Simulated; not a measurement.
# NaHgF3 (built on the sites of a database entry of KHgF3): following an unstable mode, part 2 of 3

Wanted: the energy along a soft mode of NaHgF3 (built on the sites of a database entry of KHgF3) and the structure at the end.

DFT PBEsol, scalar-relativistic, plane waves, norm-conserving pseudopotentials.

So far. Step 4 (The mode frozen in, largest atomic shift 0.6 Å): The run ends at a pressure of -0.68 GPa, with forces up to 0.40 eV/Å. Step 5 (Energy along the mode, all amplitudes (two of the runs …): The lowest of the steps tried is the last one, at 0.6 Å, 63.0 meV/atom below the parent; the bottom of the well need not coincide with a step.

The structure was built from a prototype and need not be the compound's stable phase.

### Step 6. Relaxation from the frozen mode

Starting from the lowest point found, all atoms and the cell are let go, so that strain and other modes of the same symmetry can join in.

Contents of input.yaml:

```yaml
crystal:
  lattice:
    - [3.1727838361, -3.1731176919, 0.0]
    - [3.1727838361, 3.1731176919, 0.0]
    - [0.0, 0.0, 4.4879394888]
  atoms:
    - { symbol: Na, position: [3.6204e-06, -0.1337127798, 0.5] }
    - { symbol: Hg, position: [0.4999970268, 0.4976490159, 0.0] }
    - { symbol: F, position: [0.5000327371, 0.588729587, 0.5] }
    - { symbol: F, position: [0.4999882511, 0.0091991596, 0.0] }
    - { symbol: F, position: [6.0232e-06, 0.5886982303, 0.0] }
kpoints:
  mp_grid: { grid: [8, 8, 8] }
hamiltonian:
  xc: pbesol
  pseudopotentials: { kind: nc }
scf:
  occupations: { method: gaussian, width: 0.01 }
output:
  forces: true
  stress: true
  eigenvalues: true
relax:
  adjacent_minimum: "off"
  f_tol: 0.002
  max_steps: 120
  cell: { stress_tol: 0.03 }
```

Started as:

```console
dft run input.yaml --threads 4 --pin off --max-ram 14336MiB --backend cpu --events-out ev --progress --plain --runs-dir out
```

Numbers of over 12 decimals in the logs are rounded to 6 here.

What it wrote:

```text
[...]
Crystal: 5 atoms, lattice volume = 90.366 Å³
Basis set: ecut = 1197.300995 eV, 8409 PW (Γ), exchange–correlation on 108×108×108 points (8 copies of the dense FFT grid, shifted against one another)
Bands: 30, of which v1, the nominal top of the filled ones, is band 25 counted from 1 (24 counted from 0)
Symmetry: 2 space group operations
[...]
k-points: 170 of 512 (time reversal used)
[...]
SCF iter   1: F=—  HF=-7788.857759 eV  |F-HF|=—  |Δ(HF+E_count)|=         —  Δρ=1.85e-1  dr2=2.54e1  ethr=3.10e-3  ⟨swp⟩=7.4  Hψ=26581  notcnv=0
[...]
SCF iter  11: F=-7780.691168 eV  HF=-7780.691168 eV  |F-HF|=9.70e-9  |Δ(HF+E_count)|=   1.84e-8  Δρ=1.01e-5  dr2=6.31e-8  ethr=2.00e-10  ⟨swp⟩=4.8  Hψ=24619  notcnv=0
SCF 1 converged in 11 iterations: F = -7780.691168 eV  dr2 = 6.31e-8
relax step   1: F+E_penalty+E_count = -7780.69116805 eV  Δ(F+E_penalty+E_count) = +0.000e0 eV  max|allowed force component| = 2.802e-1 eV/Å  Δτ_max = 0.0000 Å  P = -0.685 GPa  Ω = 90.366 Å³  (11 SCF iters, dr2 threshold 1.00e-7 eV, accepted)
Crystal: 5 atoms, lattice volume = 90.843 Å³
Basis set: ecut = 1197.300995 eV, 8493 PW (Γ), exchange–correlation on 108×108×108 points (8 copies of the dense FFT grid, shifted against one another)
[...]
iter 1 solved again at ethr=5.02e-4 eV; its pass at ethr=3.10e-3 eV (dr2=2.51e-1 eV) is discarded
[...]
SCF iter   8: F=-7780.757210 eV  HF=-7780.757208 eV  |F-HF|=1.64e-6  |Δ(HF+E_count)|=   4.13e-6  Δρ=1.96e-5  dr2=2.90e-7  ethr=1.00e-9  ⟨swp⟩=5.2  Hψ=28739  notcnv=0
SCF 2 converged in 8 iterations: F = -7780.757210 eV  dr2 = 2.90e-7
relax step   2: F+E_penalty+E_count = -7780.75720982 eV  Δ(F+E_penalty+E_count) = -6.604e-2 eV  max|allowed force component| = 1.574e-1 eV/Å  Δτ_max = 0.1718 Å  P = -0.401 GPa  Ω = 90.843 Å³  energy of the carried Pulay correction = -9.434e-6 eV  (8 SCF iters, dr2 threshold 5.00e-7 eV, accepted)
Crystal: 5 atoms, lattice volume = 90.452 Å³
Basis set: ecut = 1197.300995 eV, 8481 PW (Γ), exchange–correlation on 108×108×108 points (8 copies of the dense FFT grid, shifted against one another)
[...]
SCF iter   8: F=-7780.789975 eV  HF=-7780.789974 eV  |F-HF|=9.20e-7  |Δ(HF+E_count)|=   1.13e-5  Δρ=1.46e-5  dr2=1.70e-7  ethr=1.00e-9  ⟨swp⟩=10.2  Hψ=30335  notcnv=0
SCF 3 converged in 8 iterations: F = -7780.789975 eV  dr2 = 1.70e-7
relax step   3: F+E_penalty+E_count = -7780.78997533 eV  Δ(F+E_penalty+E_count) = -3.277e-2 eV  max|allowed force component| = 1.728e-1 eV/Å  Δτ_max = 0.1949 Å  P = +0.136 GPa  Ω = 90.452 Å³  energy of the carried Pulay correction = -1.702e-6 eV  (8 SCF iters, dr2 threshold 5.00e-7 eV, accepted)
[...]
relax step   4: F+E_penalty+E_count = -7780.79474908 eV  Δ(F+E_penalty+E_count) = -4.774e-3 eV  max|allowed force component| = 3.188e-2 eV/Å  Δτ_max = 0.0376 Å  P = +0.295 GPa  Ω = 89.781 Å³  energy of the carried Pulay correction = +1.162e-5 eV  (8 SCF iters, dr2 threshold 5.00e-7 eV, accepted)
[...]
relax step   5: F+E_penalty+E_count = -7780.79565259 eV  Δ(F+E_penalty+E_count) = -9.035e-4 eV  max|allowed force component| = 2.421e-2 eV/Å  Δτ_max = 0.0392 Å  P = -0.242 GPa  Ω = 89.904 Å³  energy of the carried Pulay correction = +9.168e-6 eV  (7 SCF iters, dr2 threshold 3.91e-7 eV, accepted)
[...]
relax step   6: F+E_penalty+E_count = -7780.79620441 eV  Δ(F+E_penalty+E_count) = -5.518e-4 eV  max|allowed force component| = 1.702e-3 eV/Å  Δτ_max = 0.0114 Å  P = +0.009 GPa  Ω = 89.763 Å³  energy of the carried Pulay correction = +1.199e-5 eV  (6 SCF iters, dr2 threshold 2.00e-7 eV, accepted)
[...]
SCF iter   7: F=-7780.796188 eV  HF=-7780.796188 eV  |F-HF|=9.09e-12  |Δ(HF+E_count)|=  5.46e-11  Δρ=1.02e-7  dr2=6.25e-12  ethr=1.00e-12  ⟨swp⟩=7.0  Hψ=29518  notcnv=0
SCF 7 converged in 7 iterations: F = -7780.796188 eV  dr2 = 6.25e-12
relax step   7: F+E_penalty+E_count = -7780.79618780 eV  Δ(F+E_penalty+E_count) = +1.660e-5 eV  max|allowed force component| = 1.600e-3 eV/Å  Δτ_max = 0.0000 Å  P = +0.011 GPa  Ω = 89.763 Å³  stress off target by 2.32e-2 GPa  SCF on the basis re-selected at this cell (its energy is not comparable with the rows above)  (7 SCF iters)
basis re-selected at this cell: Δ(F+E_penalty+E_count) = +1.660e-5 eV, ΔP = +0.001 GPa vs the last step (what re-selecting the basis moved, of the pressure what is left beyond the Pulay correction that the steps carried, after the strain that the cell walked since its last selection, with what the two solves' SCF thresholds leave and, on support functions, any second-order correction that the steps lacked; it is no m [...]
SCF converged after 7 iterations
Free energy (F): -7780.796188 eV
[...]
Internal energy: -7780.796188 eV  (E = F + TS)
E sigma→0 (E₀):  -7780.796188 eV
Fermi energy:    3.408192 eV
[...]
--- Forces (eV/Å), atoms counted from 1 ---
  atom   1  Na    -0.00087771    -0.00088555     0.00000000
  atom   2  Hg    -0.00081720    -0.00084927     0.00000000
  atom   3  F      0.00158134     0.00157812     0.00000000
  atom   4  F     -0.00150627    -0.00147197     0.00000000
  atom   5  F      0.00157953     0.00159245     0.00000000
  max |Σ_I F_I| component: 4.03e-5 eV/Å
--- Stress (GPa, compression-positive) ---
        0.013799       0.009471       0.000000
        0.009471       0.013573      -0.000000
        0.000000      -0.000000       0.004310
  P = ⅓ Tr σ = 0.0106 GPa (0.106 kbar)
--- Band table (eV; the first three rows and the last of 170) ---
  k-point 0: bands = [... 21 lower, 1.1338, 1.1744, 1.3961, 1.3961, 3.8309, 9.3158, 13.3492, 13.3492, ... 1 higher]
  k-point 1: bands = [... 21 lower, 0.9862, 1.1508, 1.3970, 1.5119, 4.1307, 9.3502, 12.6612, 13.3912, ... 1 higher]
  k-point 2: bands = [... 21 lower, 0.8213, 1.1726, 1.3994, 1.5473, 4.8417, 9.2884, 12.0837, 13.5166, ... 1 higher]
  k-point 169: bands = [... 21 lower, 1.5829, 1.5829, 2.7084, 2.9855, 8.2980, 10.3681, 10.8119, 10.8119, ... 1 higher]
--- Relaxed structure (6 steps of the walk, 6 accepted, 1 SCFs on fresh bases) ---
  F+E_penalty+E_count = -7780.79618780 eV   max|allowed force component| = 1.600e-3 eV/Å   (the final SCF, on the basis selected at the relaxed cell)
  cell:  # Å, volume = 89.7625 Å³
    - [3.144376, -3.144455, 6.4067770734310235e-18]
    - [3.209718, 3.209790, 8.469306655114013e-19]
    - [5.130226810823274e-18, -3.93181984857681e-18, 4.446861]
  atoms:
    - { symbol: Na, position: [3.309354760191935e-5, -0.203256, 0.500000] }
    - { symbol: Hg, position: [0.500002, 0.498391, 0] }
    - { symbol: F, position: [0.500025, 0.616980, 0.500000] }
    - { symbol: F, position: [0.499965, 0.021473, 9.65237773206079e-19] }
    - { symbol: F, position: [1.999920854922621e-6, 0.616976, 2.2200145981163704e-18] }
```

Elapsed: 4.6 min, on 4 threads of Intel Xeon Platinum 8488C (Sapphire Rapids), shared host; peak memory 1.7 GiB; 18 min of CPU time.

Relaxation path:

| step | energy less that of the first step (eV) | largest force component (eV/Å) | pressure (GPa) | volume (Å³) |
| --- | --- | --- | --- | --- |
| 1 | 0.0000 | 0.2802 | -0.68 | 90.37 |
| 2 | -0.0660 | 0.1574 | -0.40 | 90.84 |
| 3 | -0.0988 | 0.1728 | 0.14 | 90.45 |
| 4 | -0.1036 | 0.0319 | 0.30 | 89.78 |
| 5 | -0.1045 | 0.0242 | -0.24 | 89.90 |
| 6 | -0.1050 | 0.0017 | 0.01 | 89.76 |
| 7* | -0.1050 | 0.0016 | 0.01 | 89.76 |

Relaxation steps marked * repeat the geometry before them on a plane-wave basis chosen anew for their cell, so energy and pressure can jump there.

The run keeps the 2 symmetry operations that it works with, so distortions that break them were not tested.

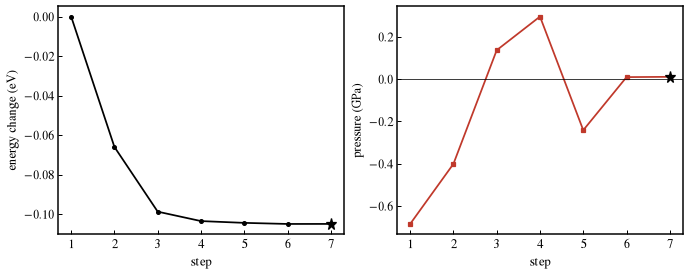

Energy and pressure along the relaxation. Stars mark steps on a basis chosen anew.

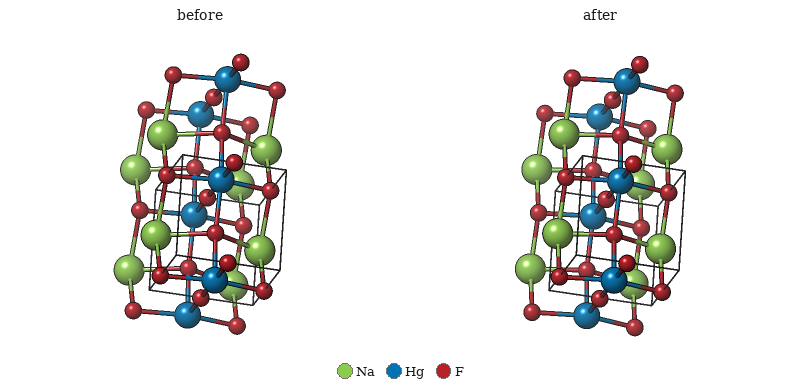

The structure before and after the relaxation, drawn at the same scale.

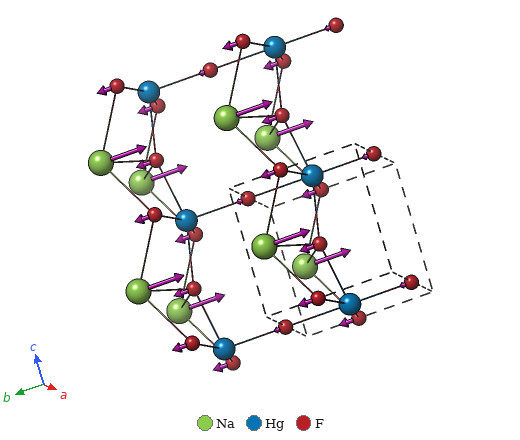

Displacements in the relaxation, exaggerated, measured against the changing cell; the longest in the cell stands for 0.32 Å. 1×2×2 cells are drawn. Some periodic images of atoms are drawn too.

| conventional cell, symmetrised | before | after | change |
| --- | --- | --- | --- |
| a (Å) | 4.488 | 4.447 | -0.9 % |
| b (Å) | 4.488 | 4.447 | -0.9 % |
| c (Å) | 4.487 | 4.539 | +1.2 % |
| volume (Å³/atom) | 18.07 | 17.95 | -0.7 % |

The atoms that moved most (Å, as changes of fractional coordinates times the final cell):

| atom | dx | dy | dz | length |
| --- | --- | --- | --- | --- |
| Na1 | -0.223 | -0.223 | 0.000 | 0.316 |
| F5 | 0.091 | 0.091 | 0.000 | 0.128 |
| F3 | 0.091 | 0.091 | 0.000 | 0.128 |
| F4 | 0.039 | 0.039 | 0.000 | 0.056 |

This step gave:

```yaml
pressure: 0.01056 GPa
gap_on_the_k_mesh: 0.8453 eV
volume_per_atom: 17.95 Å³
```

The distorted start has space group P4mm; the relaxation ends in P4mm.

### Step 7. The new phase in its own primitive cell

The relaxed structure is symmetrised, reduced to its primitive cell and relaxed tightly, as its phonons need.

Contents of input.yaml:

```yaml
crystal:
  lattice:
    - [4.4468676139, 0.0, 0.0]
    - [0.0, 4.4468676139, 0.0]
    - [0.0, 0.0, 4.5392777539]
  atoms:
    - { symbol: Na, position: [0.5, 0.5, 0.7967440009] }
    - { symbol: Hg, position: [0.0, 0.0, 0.4983910146] }
    - { symbol: F, position: [0.5, 0.0, 0.6169795798] }
    - { symbol: F, position: [0.0, 0.0, 0.021472652] }
    - { symbol: F, position: [0.0, 0.5, 0.6169795798] }
kpoints:
  mp_grid: { grid: [6, 6, 6] }
hamiltonian:
  xc: pbesol
  pseudopotentials: { kind: nc }
scf:
  occupations: { method: fixed }
output:
  forces: true
  stress: true
  eigenvalues: true
relax:
  adjacent_minimum: "off"
  f_tol: 0.001
  max_steps: 60
  cell: { stress_tol: 0.01 }
```

What it wrote:

```text
[...]
Crystal: 5 atoms, lattice volume = 89.763 Å³
Basis set: ecut = 1197.300995 eV, 8433 PW (Γ), exchange–correlation on 108×108×108 points (8 copies of the dense FFT grid, shifted against one another)
Bands: 30, of which v1, the nominal top of the filled ones, is band 25 counted from 1 (24 counted from 0)
Symmetry: 8 space group operations
[...]
cell:  # Å, volume = 89.7635 Å³
    - [4.446121, 0, 2.368073733381341e-19]
    - [0, 4.446121, 0]
    - [2.417284558670599e-19, 0, 4.540848]
  atoms:
    - { symbol: Na, position: [0.500000, 0.500000, 0.796665] }
    - { symbol: Hg, position: [0, 0, 0.498143] }
    - { symbol: F, position: [0.500000, 0, 0.617199] }
    - { symbol: F, position: [0, 0, 0.021361] }
    - { symbol: F, position: [0, 0.500000, 0.617199] }
[key lines of the parts left out:]
SCF converged after 7 iterations
Free energy (F): -7780.796194 eV
Fermi energy:    2.979345 eV
P = ⅓ Tr σ = -0.0018 GPa (-0.018 kbar)
```

Run time: 60 s. Hardware: 4 threads; peak memory 0.89 GiB; 3.9 min of CPU time.

Little changed from the start: no atom moved by 0.005 Å and no cell edge by 0.1 %.

This step gave:

| Property | Result |
| --- | --- |
| pressure | -0.001765 GPa |
| gap on the k-mesh | 0.8502 eV |
| direct gap on mesh | 2.430 eV |

The largest force component left is 0.94 meV/Å and the pressure is -0.002 GPa, within the tolerances set. The cell now holds 17.95 Å³/atom.

[end of part 2 of 3]

[Logs are printed without paths, hosts, clocks, repeated set-up lines and the standing remarks that a program may print on its own settings, such as how far it seeks lower states.]

[Hosts, paths, dates, database ids (printed as entryN), source tags and the programs' standing remarks are cut or masked in the printed files.]
